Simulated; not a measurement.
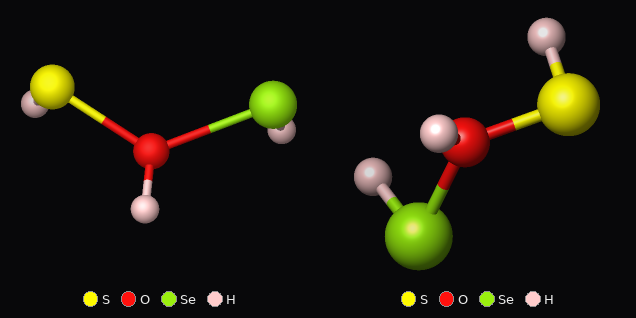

(Drawn from a calculation with the program.)

Both panels show the same species.

State: charge +1, singlet.

Describe the molecule.

The species is H3OSSe(+). Its SMILES string is `S[OH+][SeH]`. It has no ring. The point group is C1. Coordination, clear cases only: 1 S bent; 1 Se bent.

The PBE0-D4/def2-TZVP relaxation behind this (6 atoms in its input) took 28 s (wall time) on 2 threads of Arm Neoverse V1. The host was shared, and the program was a development build.
